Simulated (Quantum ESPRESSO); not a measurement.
# Ionisation energy and electron affinity at SiC(110), part 2 of 6

How deep do the band edges lie under the vacuum at SiC(110), and what does relaxation change?

Quantum ESPRESSO 7.5; plane-wave DFT, PBE, GBRV ultrasoft pseudopotentials.

So far: Starting point; Self-consistent run of the ideal slab; Potential by pp.x of the ideal slab; Macroscopic average.

### Step 5. Relaxing the ions

Both faces relax; the three middle layers are held, so that the slab's middle stays bulk-like.

relax.in reads:

```
&control
  prefix = 'relax'
  outdir = './out'
  pseudo_dir = './pseudo'
  nstep = 60
  forc_conv_thr = 0.001
  calculation = 'relax'
/
&system
  ibrav = 0
  nat = 18
  ntyp = 2
  ecutwfc = 40
  ecutrho = 200
  occupations = 'smearing'
  smearing = 'fd'
  degauss = 0.002
/
&electrons
  conv_thr = 1e-07
  mixing_beta = 0.4
  electron_maxstep = 120
  mixing_mode = 'plain'
/
&ions
/
ATOMIC_SPECIES
  Si  28.0850  si_pbe_v1.uspp.F.UPF
  C   12.0110  c_pbe_v1.2.uspp.F.UPF
CELL_PARAMETERS angstrom
  4.38000000000000 0.00000000000000 0.00000000000000
  0.00000000000000 3.09712770159708 0.00000000000000
  0.00000000000000 0.00000000000000 28.38851080638831
ATOMIC_POSITIONS crystal
  Si  0.000000000000 0.000000000000 0.281804144450
  C   0.250000000000 0.500000000000 0.281804144450
  Si  0.500000000000 0.500000000000 0.336353108337
  C   0.750000000000 0.000000000000 0.336353108337
  Si  0.000000000000 0.000000000000 0.390902072225
  C   0.250000000000 0.500000000000 0.390902072225
  Si  0.500000000000 0.500000000000 0.445451036112 0 0 0
  C   0.750000000000 0.000000000000 0.445451036112 0 0 0
  Si  0.000000000000 0.000000000000 0.500000000000 0 0 0
  C   0.250000000000 0.500000000000 0.500000000000 0 0 0
  Si  0.500000000000 0.500000000000 0.554548963888 0 0 0
  C   0.750000000000 0.000000000000 0.554548963888 0 0 0
  Si  0.000000000000 0.000000000000 0.609097927775
  C   0.250000000000 0.500000000000 0.609097927775
  Si  0.500000000000 0.500000000000 0.663646891663
  C   0.750000000000 0.000000000000 0.663646891663
  Si  0.000000000000 0.000000000000 0.718195855550
  C   0.250000000000 0.500000000000 0.718195855550
K_POINTS automatic
  4 6 1 0 0 0
```

Run with:

```
> OMP_NUM_THREADS=1 mpirun -n 4 pw.x -nk 2 -in relax.in > relax.out
```

Output:

```text
[banner, memory and clock lines left out]
Program PWSCF v.7.5 starts
[citation notice left out]

[...]
Message from routine setup:
[...]
bravais-lattice index     =            0
     lattice parameter (alat)  =       8.2770  a.u.
     unit-cell volume          =    2598.7975 (a.u.)^3
     number of atoms/cell      =           18
     number of atomic types    =            2
     number of electrons       =        72.00
     number of Kohn-Sham states=           43
     kinetic-energy cutoff     =      40.0000  Ry
     charge density cutoff     =     200.0000  Ry
     scf convergence threshold =      1.0E-07
     mixing beta               =       0.4000
     number of iterations used =            8  plain     mixing
     energy convergence thresh.=      1.0E-04
     force convergence thresh. =      1.0E-03
     Exchange-correlation= SLA  PW   PBE  PBE
                           (   1   4   3   4   0   0   0)
     nstep                     =           60

[...]
PseudoPot. # 1 for Si read from file:
     ./pseudo/si_pbe_v1.uspp.F.UPF
     Pseudo is Ultrasoft + core correction, Zval =  4.0
     Generated by new atomic code, or converted to UPF format
     Using radial grid of  899 points,  6 beta functions with:
                l(1) =   0
                l(2) =   0
                l(3) =   1
                l(4) =   1
                l(5) =   2
                l(6) =   2
     Q(r) pseudized with  8 coefficients,  rinner =    0.900   0.900   0.900
                                                       0.900   0.900

     PseudoPot. # 2 for C  read from file:
     ./pseudo/c_pbe_v1.2.uspp.F.UPF
     Pseudo is Ultrasoft + core correction, Zval =  4.0
     Generated by new atomic code, or converted to UPF format
     Using radial grid of  721 points,  4 beta functions with:
                l(1) =   0
                l(2) =   0
                l(3) =   1
                l(4) =   1
     Q(r) pseudized with  8 coefficients,  rinner =    1.100   1.100   1.100

     atomic species   valence    mass     pseudopotential
     Si                4.00    28.08500     Si( 1.00)
     C                 4.00    12.01100     C ( 1.00)

      4 Sym. Ops. (no inversion) found

[...]
number of k points=    12  Fermi-Dirac smearing, width (Ry)=  0.0020
[...]
Dense  grid:   124231 G-vectors     FFT dimensions: (  40,  27, 243)

     Smooth grid:    88845 G-vectors     FFT dimensions: (  36,  24, 216)

     Initial potential from superposition of free atoms

     starting charge      71.9936, renormalised to      72.0000

     negative rho (up, down):  9.094E-04 0.000E+00
     Starting wfcs are   72 randomized atomic wfcs

     per-process dynamical memory:    90.0 Mb

     Self-consistent Calculation

     iteration #  1     ecut=    40.00 Ry     beta= 0.40
     Davidson diagonalization with overlap
     ethr =  1.00E-02,  avg # of iterations =  3.1

     negative rho (up, down):  7.327E-04 0.000E+00

     total energy              =    -188.67566615 Ry
     estimated scf accuracy    <       4.60848155 Ry

     iteration #  2     ecut=    40.00 Ry     beta= 0.40
[...]
negative rho (up, down):  8.366E-04 0.000E+00

[...]
total energy              =    -189.34196942 Ry
     estimated scf accuracy    <       0.85166504 Ry

     iteration #  3     ecut=    40.00 Ry     beta= 0.40
[...]
negative rho (up, down):  9.064E-04 0.000E+00

[...]
total energy              =    -189.44801029 Ry
     estimated scf accuracy    <       0.99173081 Ry

     iteration #  4     ecut=    40.00 Ry     beta= 0.40
[...]
negative rho (up, down):  9.691E-04 0.000E+00

[...]
total energy              =    -189.57308140 Ry
     estimated scf accuracy    <       0.22553239 Ry

     iteration #  5     ecut=    40.00 Ry     beta= 0.40
[...]
negative rho (up, down):  1.035E-03 0.000E+00

[...]
total energy              =    -189.58777096 Ry
     estimated scf accuracy    <       0.02819445 Ry

     iteration #  6     ecut=    40.00 Ry     beta= 0.40
[...]
negative rho (up, down):  1.064E-03 0.000E+00

[...]
total energy              =    -189.59203899 Ry
     estimated scf accuracy    <       0.02340213 Ry

[...]
iteration # 10     ecut=    40.00 Ry     beta= 0.40
[...]
negative rho (up, down):  1.082E-03 0.000E+00

[...]
total energy              =    -189.59328769 Ry
     estimated scf accuracy    <       0.00000957 Ry

     iteration # 11     ecut=    40.00 Ry     beta= 0.40
[...]
negative rho (up, down):  1.083E-03 0.000E+00

[...]
total energy              =    -189.59328752 Ry
     estimated scf accuracy    <       0.00000369 Ry

     iteration # 12     ecut=    40.00 Ry     beta= 0.40
[...]
negative rho (up, down):  1.084E-03 0.000E+00

[...]
total energy              =    -189.59328833 Ry
     estimated scf accuracy    <       0.00000090 Ry

     iteration # 13     ecut=    40.00 Ry     beta= 0.40
[...]
negative rho (up, down):  1.085E-03 0.000E+00

[...]
End of self-consistent calculation

          k = 0.0000 0.0000 0.0000 ( 11101 PWs)   bands (ev):

   -13.5869 -13.0949 -12.3708 -11.4397 -10.3483  -9.3354  -8.8112  -8.5091
    -8.4757  -6.0881  -5.7393  -5.3609  -4.8357  -3.9636  -3.6368  -3.5518
    -2.7714  -2.5235  -2.4684  -1.5605  -1.5054  -1.3241  -1.1302  -0.9371
    -0.6164  -0.2099  -0.0043   0.5423   0.6577   0.7873   1.1657   1.4409
     1.7190   1.7246   1.8285   1.8940   3.3732   3.6181   3.6333   4.3859
     5.2485   6.1714   6.2031

          k = 0.0000 0.2357 0.0000 ( 11084 PWs)   bands (ev):

   -13.2316 -12.7429 -12.0245 -11.1028 -10.0288  -9.0678  -8.7068  -8.3375
    -8.3285  -5.8369  -5.5353  -5.2529  -4.8127  -3.9582  -3.3687  -3.2684
    -3.0169  -2.7099  -2.5970  -2.3595  -2.2177  -2.0009  -1.3468  -1.2993
    -1.2847  -0.9430  -0.5570  -0.2037  -0.0203   0.0910   0.0994   0.4056
     0.5382   0.7876   1.6474   1.7014   3.5547   3.6675   4.7086   5.8199
     6.3618   6.3737   6.5366

[...]
the Fermi energy is     2.3455 ev

[...]
atom    4 type  2   force =    -0.03490361   -0.00000000   -0.01599111
     atom    5 type  1   force =     0.01658424    0.00000000   -0.00150973
     atom    6 type  2   force =    -0.00085792    0.00000000    0.00815982
     atom    7 type  1   force =    -0.00408140    0.00000000   -0.00179263
     atom    8 type  2   force =    -0.00368654    0.00000000   -0.00151346
     atom    9 type  1   force =     0.00504766    0.00000000    0.00000000
     atom   10 type  2   force =     0.00013769    0.00000000    0.00000000
     atom   11 type  1   force =    -0.00408140    0.00000000    0.00179263
     atom   12 type  2   force =    -0.00368654    0.00000000    0.00151346
     atom   13 type  1   force =     0.01658424    0.00000000    0.00150973
     atom   14 type  2   force =    -0.00085792    0.00000000   -0.00815982
     atom   15 type  1   force =    -0.01496831    0.00000000    0.03654426
     atom   16 type  2   force =    -0.03490361    0.00000000    0.01599111
     atom   17 type  1   force =     0.11303759    0.00000000   -0.06775381
     atom   18 type  2   force =    -0.07371673    0.00000000    0.01855578

     Total force =     0.230325     Total SCF correction =     0.000358

     BFGS Geometry Optimization
     Energy error            =      5.1E-02 Ry
     Gradient error          =      1.1E-01 Ry/Bohr

     number of scf cycles    =   1
     number of bfgs steps    =   0

     energy             new  =    -189.5932884300 Ry

     new trust radius        =       0.1317879989 bohr
     new conv_thr            =       0.0000001000 Ry

ATOMIC_POSITIONS (crystal)
Si               0.0136568308       -0.0000000000        0.2830671122
C                0.2410937864        0.5000000000        0.2814582547
Si               0.4981915775        0.5000000000        0.3356719036
C                0.7457830611       -0.0000000000        0.3360550254
Si               0.0020036530        0.0000000000        0.3908739300
C                0.2498963490        0.5000000000        0.3910541757
Si               0.5000000000        0.5000000000        0.4454510361    0   0   0
C                0.7500000000        0.0000000000        0.4454510361    0   0   0
Si               0.0000000000        0.0000000000        0.5000000000    0   0   0
C                0.2500000000        0.5000000000        0.5000000000    0   0   0
Si               0.5000000000        0.5000000000        0.5545489639    0   0   0
C                0.7500000000        0.0000000000        0.5545489639    0   0   0
Si               0.0020036530        0.0000000000        0.6091260700
C                0.2498963490        0.5000000000        0.6089458243
Si               0.4981915775        0.5000000000        0.6643280964
C                0.7457830611        0.0000000000        0.6639449746
Si               0.0136568308        0.0000000000        0.7169328878
C                0.2410937864        0.5000000000        0.7185417453

[...]
NEW-OLD atomic charge density approx. for the potential

     negative rho (up, down):  1.173E-03 0.000E+00

     per-process dynamical memory:   119.1 Mb

[...]
!    total energy              =    -189.63849693 Ry
[...]
Total force =     0.163958     Total SCF correction =     0.000203
[...]
number of bfgs steps    =   1
[...]
energy             new  =    -189.6384969330 Ry
[...]
new trust radius        =       0.1449667988 bohr
[...]
!    total energy              =    -189.66897589 Ry
[...]
Total force =     0.098991     Total SCF correction =     0.000199
[...]
number of bfgs steps    =   2
[...]
energy             new  =    -189.6689758904 Ry
[...]
new trust radius        =       0.2030849590 bohr
[...]
!    total energy              =    -189.68539137 Ry
[...]
Total force =     0.064958     Total SCF correction =     0.000116
[...]
number of bfgs steps    =   3
[...]
energy             new  =    -189.6853913732 Ry
[...]
new trust radius        =       0.0394092872 bohr
[...]
!    total energy              =    -189.68820284 Ry
[...]
Total force =     0.037562     Total SCF correction =     0.000139
[...]
number of bfgs steps    =   4
[...]
energy             new  =    -189.6882028420 Ry
[...]
new trust radius        =       0.0431512502 bohr
[...]
!    total energy              =    -189.68971226 Ry
[...]
Total force =     0.014971     Total SCF correction =     0.000088
[...]
number of bfgs steps    =   5
[...]
energy             new  =    -189.6897122573 Ry
[...]
new trust radius        =       0.0078112252 bohr
[...]
!    total energy              =    -189.68992082 Ry
[...]
Total force =     0.012416     Total SCF correction =     0.000121
[...]
number of bfgs steps    =   6
[...]
energy             new  =    -189.6899208240 Ry
[...]
new trust radius        =       0.0085923477 bohr
[...]
!    total energy              =    -189.69040271 Ry
[...]
Total force =     0.010600     Total SCF correction =     0.000046
[...]
number of bfgs steps    =   8
[...]
energy             new  =    -189.6904027079 Ry
[...]
new trust radius        =       0.0193327824 bohr
[...]
Self-consistent Calculation

     iteration #  1     ecut=    40.00 Ry     beta= 0.40
     Davidson diagonalization with overlap
     ethr =  1.00E-06,  avg # of iterations =  4.0

     negative rho (up, down):  1.179E-03 0.000E+00

     total energy              =    -189.69063551 Ry
     estimated scf accuracy    <       0.00036245 Ry

[...]
iteration # 10     ecut=    40.00 Ry     beta= 0.40
[...]
negative rho (up, down):  1.183E-03 0.000E+00

[...]
End of self-consistent calculation

          k = 0.0000 0.0000 0.0000 ( 11101 PWs)   bands (ev):

   -13.7013 -13.3467 -12.7563 -11.8054 -10.6350  -9.6080  -8.9764  -8.8206
    -8.7666  -6.1929  -5.9268  -5.5667  -4.9685  -4.1174  -3.7187  -3.5941
    -3.1185  -2.4324  -2.4019  -1.6482  -1.5951  -1.5749  -1.4560  -1.0928
    -0.8283  -0.4909  -0.4189   0.1575   0.5707   0.6364   0.6534   1.0236
     1.3044   1.4156   1.6117   1.6675   3.2512   3.8779   4.6774   4.8786
     5.0018   5.8015   6.2376

          k = 0.0000 0.2357 0.0000 ( 11084 PWs)   bands (ev):

   -13.3452 -12.9923 -12.4069 -11.4656 -10.3124  -9.3311  -8.7965  -8.7321
    -8.6510  -5.9423  -5.7156  -5.4392  -4.9405  -4.0393  -3.5384  -3.3025
    -3.1697  -2.9549  -2.9006  -2.5068  -2.4391  -2.1689  -1.7695  -1.4576
    -1.3524  -1.1793  -0.8268  -0.5202  -0.3934  -0.0994  -0.0689   0.0693
     0.4238   0.6462   1.3651   1.4728   4.3074   4.7268   5.0583   5.5702
     5.8446   6.1790   6.3181

[...]
the Fermi energy is     2.1615 ev

!    total energy              =    -189.69070040 Ry
     estimated scf accuracy    <          6.1E-10 Ry
     smearing contrib. (-TS)   =      -0.00002458 Ry
     internal energy E=F+TS    =    -189.69067582 Ry

     The total energy is F=E-TS. E is the sum of the following terms:
     one-electron contribution =   -3104.90787970 Ry
     hartree contribution      =    1577.72682687 Ry
     xc contribution           =     -72.53905976 Ry
     ewald contribution        =    1410.02943677 Ry
[key lines of the parts left out:]
convergence has been achieved in  13 iterations
```

Elapsed: 7.4 min, on 4 MPI ranks of Arm Neoverse V2, shared host; peak memory 0.89 GiB; 30 min of CPU time.

Relaxation path:

```csv
step,energy less that of the first step (eV),largest force (eV/Å)
1,0.0000,3.3884
2,-0.6151,2.5523
3,-1.0298,1.6041
4,-1.2531,0.8497
5,-1.2914,0.4724
6,-1.3119,0.1813
7,-1.3148,0.1225
8,-1.3176,0.1116
9,-1.3213,0.1002
10,-1.3254,0.1290
11,-1.3292,0.1467
12,-1.3312,0.1132
13,-1.3328,0.0450
14,-1.3331,0.0397
15,-1.3333,0.0312
16,-1.3334,0.0222
```

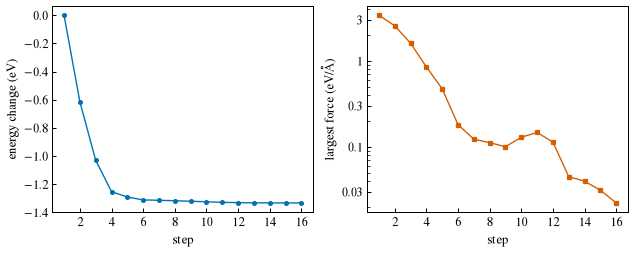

Energy and largest force along the relaxation.

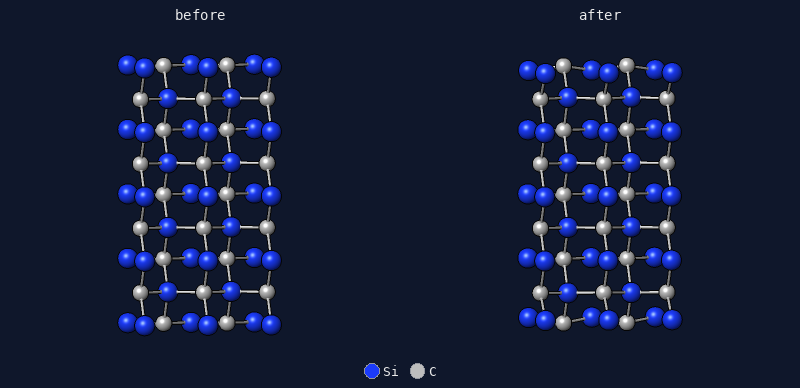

Before and after, at one scale.

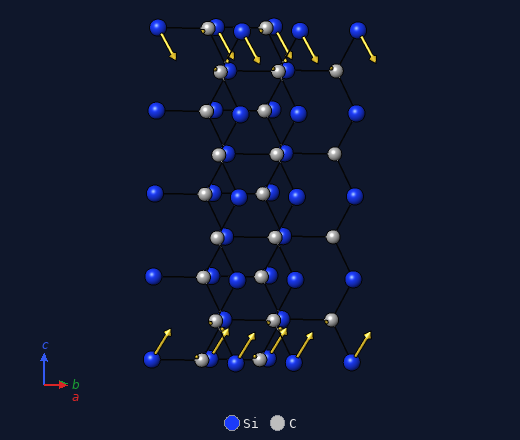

Displacements in the relaxation, exaggerated; the longest in the cell stands for 0.33 Å. 1×2×1 cells are drawn. Some periodic images of atoms are drawn too.

The atoms that moved most (Å):

```csv
atom,dx,dy,dz,length
Si17,0.206,0.000,-0.256,0.328
Si1,0.206,0.000,0.256,0.328
Si3,-0.008,0.000,-0.050,0.051
Si15,-0.008,0.000,0.050,0.051
C18,-0.039,0.000,-0.017,0.043
C2,-0.039,0.000,0.017,0.043
C4,-0.034,0.000,-0.011,0.036
C16,-0.034,0.000,0.011,0.036
```

The relaxed structure:

```cif
data_structure
_symmetry_space_group_name_H-M 'P 1'
_symmetry_Int_Tables_number 1
_cell_length_a 4.3800
_cell_length_b 3.0971
_cell_length_c 28.3885
_cell_angle_alpha 90.000
_cell_angle_beta 90.000
_cell_angle_gamma 90.000
_cell_volume 385.10
loop_
_atom_site_label
_atom_site_type_symbol
_atom_site_fract_x
_atom_site_fract_y
_atom_site_fract_z
_atom_site_occupancy
Si1 Si 0.04702 0.00000 0.29081 1
C2 C 0.24112 0.50000 0.28241 1
Si3 Si 0.49816 0.50000 0.33458 1
C4 C 0.74219 0.00000 0.33595 1
Si5 Si 0.00233 0.00000 0.39138 1
C6 C 0.25229 0.50000 0.39092 1
Si7 Si 0.50000 0.50000 0.44545 1
C8 C 0.75000 0.00000 0.44545 1
Si9 Si 0.00000 0.00000 0.50000 1
C10 C 0.25000 0.50000 0.50000 1
Si11 Si 0.50000 0.50000 0.55455 1
C12 C 0.75000 0.00000 0.55455 1
Si13 Si 0.00233 0.00000 0.60862 1
C14 C 0.25229 0.50000 0.60908 1
Si15 Si 0.49816 0.50000 0.66542 1
C16 C 0.74219 0.00000 0.66405 1
Si17 Si 0.04702 0.00000 0.70919 1
C18 C 0.24112 0.50000 0.71759 1
```

The relaxation lowers the energy by 74 meV an atom. On the free atoms the largest force ends at 0.022 eV/Å.

Numbers from this step:

* free energy: -2580.8815 eV
* energy at zero smearing: -2580.8814 eV
* Fermi energy: 2.171 eV

The program's own clock; routines nest. Time by routine:

```csv
routine,wall time (s),calls
PWSCF,443.1,1
electrons,426.1,16
c_bands,347.5,138
cegterg,327.1,828
h_psi,217.7,3308
fftw,146.7,224048
vloc_psi,134,3308
calbec,63.81,4520
sum_band,58.41,138
add_vuspsi,41.76,3308
s_psi,41.53,3308
h_psi:calbec,41.42,3308
newd,14.99,151
forces,12.59,16
```

[end of part 2 of 6]

[Logs are printed without paths, hosts, clocks, repeated set-up lines and the standing remarks that a program may print on its own settings, such as how far it seeks lower states.]

[Hosts, paths, dates, database ids (printed as entryN), source tags and the programs' standing remarks are cut or masked in the printed files.]

[Maps of the electrostatic potential energy from the unnamed code leave out the sawtooth potential of an applied field or a dipole correction, so their vacuum need not be flat; planar profiles and work functions include it.]
